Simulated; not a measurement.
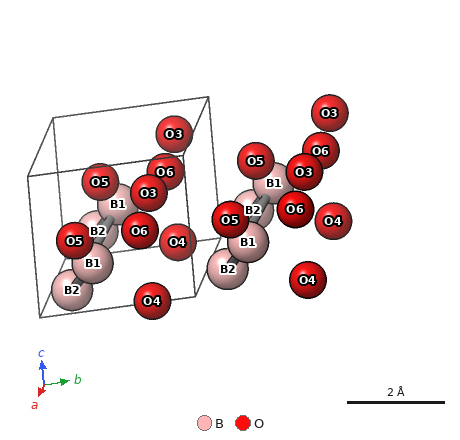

Starting structure of a crystal of BO2 (built on the cubic Laves (C15)_227 type) (coarse preliminary run). Style: ball-and-stick. Shown: the cell of the calculation, reduced to other axes, repeated 2 × 2 × 1 with one cell outlined, from a free direction. Lengths and directions refer to the drawn axes.

Level of theory: DFT PBE, scalar-relativistic, plane waves, PAW.

Input
```yaml
crystal:
  lattice:
    - [-0.0025828495, 3.0200439335, 2.9815126779]
    - [2.9517387925, 0.0883548637, 2.8905749647]
    - [3.0510411825, 3.0284086103, -0.0109475263]
  atoms:
    - { symbol: B, position: [0.4798029314, 0.4642871205, 0.5406152864] }
    - { symbol: B, position: [0.7466908394, 0.750733006, 0.7345837355] }
    - { symbol: O, position: [0.0802918963, 0.1432419234, 0.1631699556] }
    - { symbol: O, position: [0.6456459033, 0.1410115052, 0.1023744346] }
    - { symbol: O, position: [0.1646494271, 0.1151305353, 0.5698801725] }
    - { symbol: O, position: [0.1329190025, 0.6355959096, 0.1393764155] }
basis:
  ecutwfc: 420
kpoints:
  mp_grid: { grid: [6, 6, 6] }
hamiltonian:
  xc: pbe
scf:
  occupations: { method: gaussian, width: 0.1 }
output:
  forces: true
  stress: true
  eigenvalues: true
relax:
  adjacent_minimum: "off"
  f_tol: 0.015
  max_steps: 120
  cell: { stress_tol: 0.15 }
```

Where does the relaxation end?

Answer. The largest move relative to the cell is that of O5, 1.90 Å roughly along [2 0 −3]. Largest moves by element: O 1.90 Å, B 0.78 Å. The drawn cell changes as follows: a 4.132 → 4.548 Å (+10.1 %), b 4.132 → 4.507 Å (+9.1 %), c 4.163 → 4.585 Å (+10.1 %), α 62.1° → 58.6°, β 61.5° → 58.2°, γ 62.7° → 59.0°; the volume changes by +22.3 %. Near-neighbour distances that change, for instance: B2–O3 2.428 → 1.444 Å, B1–O6 2.419 → 1.441 Å, B2–O6 2.398 → 1.440 Å, B2–O5 2.396 → 1.471 Å. New near contacts form: B1–O3 (2.36 → 1.45 Å), B1–O4 (2.35 → 1.44 Å), B1–O5 (2.34 → 1.47 Å), B1–O6 (2.42 → 1.44 Å). The space group, which depends on the tolerance, stays P1 (No. 1). The energy falls by 23.811 eV per cell of the calculation in 21 accepted moves (26 points after the start). The largest force component goes from 1.2 to 0.0024 eV/Å. The pressure goes from 3.61 to 0.01 GPa. The line search rejected the trial steps at points 16, 21 of the run, counted from 0. The SCF was repeated 3 times at an unchanged geometry on a basis and grid sized afresh for the cell, which shifted the energy by 0.138 eV per cell of the calculation at most. The run took roughly 3 core-minutes on a shared host.

Step by step:

```
step  E − E(0), meV/atom  largest force component, eV/Å  pressure, GPa  volume, Å³/atom                      note
   0                0.00                         1.2293           3.61            8.767                          
   1             -312.26                         2.3511         -11.52            9.051                          
   2             -794.89                         4.5019         -19.48            8.640                          
   3            -1380.16                         5.1380         -22.73            8.165                          
   4            -1952.98                         5.1206         -22.63            7.879                          
   5            -2561.41                         4.8128         -22.55            7.839                          
   6            -3186.35                         3.2535          -7.57            7.600                          
   7            -3586.13                         2.5211           2.03            7.590                          
   8            -3765.72                         1.0037          12.99            7.731                          
   9            -3817.98                         0.8195           1.11            8.547                          
  10            -3843.45                         0.8311           0.53            8.937                          
  11            -3871.51                         0.6138           0.31            9.322                          
  12            -3898.11                         0.7091          -0.57            9.708                          
  13            -3902.39                         1.1795          -0.53           10.044                          
  14            -3933.63                         0.2202          -0.44           10.243                          
  15            -3940.61                         0.1341           1.55           10.231                          
  16            -3936.85                         0.0983          -3.43           10.644                  rejected
  17            -3941.37                         0.0151           0.15           10.336                          
  18            -3941.43                         0.0031           0.00           10.352                          
  19            -3964.45                         0.0109           3.05           10.352  same geometry, new basis
  20            -3966.60                         0.0112           0.86           10.615                          
  21            -3965.50                         0.1134          -1.41           10.722                  rejected
  22            -3966.42                         0.0042           0.17           10.691                          
  23            -3966.31                         0.0017           0.00           10.712                          
  24            -3968.42                         0.0021           0.08           10.712  same geometry, new basis
  25            -3968.39                         0.0024           0.01           10.720                          
  26            -3968.43                         0.0024           0.01           10.720  same geometry, new basis
```

The structure at the end:

```xyz
6
Lattice="-0.0103 3.1558 3.1210 3.2500 -0.0675 3.1803 3.1741 3.1351 0.0106" Properties=species:S:1:pos:R:3 pbc="T T T"
B     2.7074    3.0862    2.6578
B     4.2266    4.7153    4.1714
O     1.8899    2.6952    3.7841
O     3.8200    3.9197    3.0378
O     5.0840    3.8534    4.9993
O     3.1169    1.9564    1.8631
```

The end point in the same view:

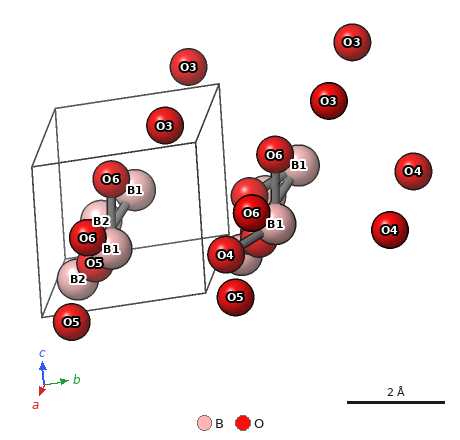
